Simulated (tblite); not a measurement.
C4H5CuF (charge +1): frequency calculation

The run: frequency calculation of C4H5CuF, charge +1. Method and program: GFN2-xTB harmonic vibrations, gas phase (tblite 0.8.0).

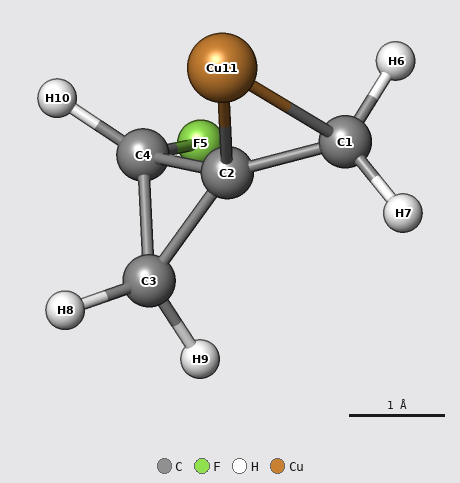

Fig. 1: The structure as given in the input (ball-and-stick view, seen at a tilt; atoms are numbered from 1 in the order of the input). Sticks mark near contacts. Bond lengths as drawn: C–C 1.37 to 1.52 Å, C–Cu 2.03 to 2.14 Å, C–F 1.35 Å and C–H 1.08 to 1.09 Å.

## Input
```
{"job": {"kind": "ir", "xc": "GFN2-xTB", "basis": "xTB"}, "charge": 1, "multiplicity": 1}
C      1.731775     0.194610     0.176043
C      0.419750    -0.058749     0.459451
C     -0.848503    -0.479302    -0.155866
C     -0.826528     0.612117     0.895949
F     -0.973612     1.896524     0.518046
H      2.207296     1.087511     0.570754
H      2.195331    -0.256133    -0.695760
H     -1.335938    -1.405552     0.105684
H     -0.984777    -0.201761    -1.194288
H     -1.281534     0.446195     1.865398
Cu     1.771205    -1.161336     1.691723
```

The first line tells a small driver script what to run in tblite; the rest is the geometry in Å.

Run on 1 CPU thread, shared host.

Launched with:
```bash
OMP_NUM_THREADS=1 python <driver script> task.json out
```

## Log
```
mode    cm-1     km/mol
  1      94.5      1.83
  2     113.0      1.10
  3     162.0      4.11
  4     294.5      0.76
  5     339.9      1.10
  6     384.7      8.78
  7     515.0     14.20
  8     708.6      6.18
  9     787.5      4.21
 10     832.0     11.67
 11     914.6    100.47
 12     933.9     14.53
 13     951.0      7.37
 14     996.4     11.23
 15    1055.9     12.71
 16    1065.6     12.98
 17    1115.6     14.32
 18    1173.6     55.45
 19    1275.5     52.31
 20    1359.7     35.38
 21    1387.3     18.50
 22    1659.3     39.20
 23    3002.5     15.04
 24    3035.2      5.36
 25    3036.7      2.39
 26    3064.1     18.65
 27    3101.5      3.06
ZPE 199.539  H(298)-E 219.927  G(298)-E 116.297 kJ/mol  S 347.58 J/(mol K)
```

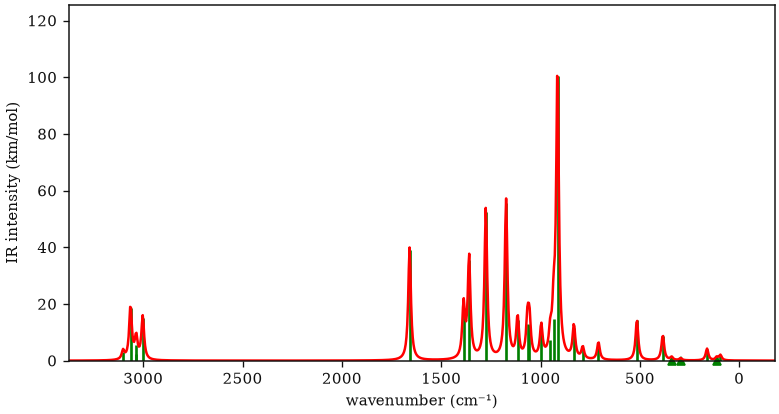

Fig. 2: Harmonic infrared spectrum, unscaled: sticks (degenerate modes added up, dark ones marked on the axis) with a Lorentzian envelope of 16 cm⁻¹ full width, scaled to the tallest stick. 27 modes from 94 to 3102 cm⁻¹, none imaginary. The strongest line is at 915 cm⁻¹ (100 km/mol).

## Summary

- outcome: converged
- total energy: −522.9960 eV
- zero-point energy: 47.6910 kcal/mol
- wall time: 0.54 s
- peak memory: 0.63 GiB

Hardware used: one thread of Arm Neoverse N1. The machine was shared with other jobs.
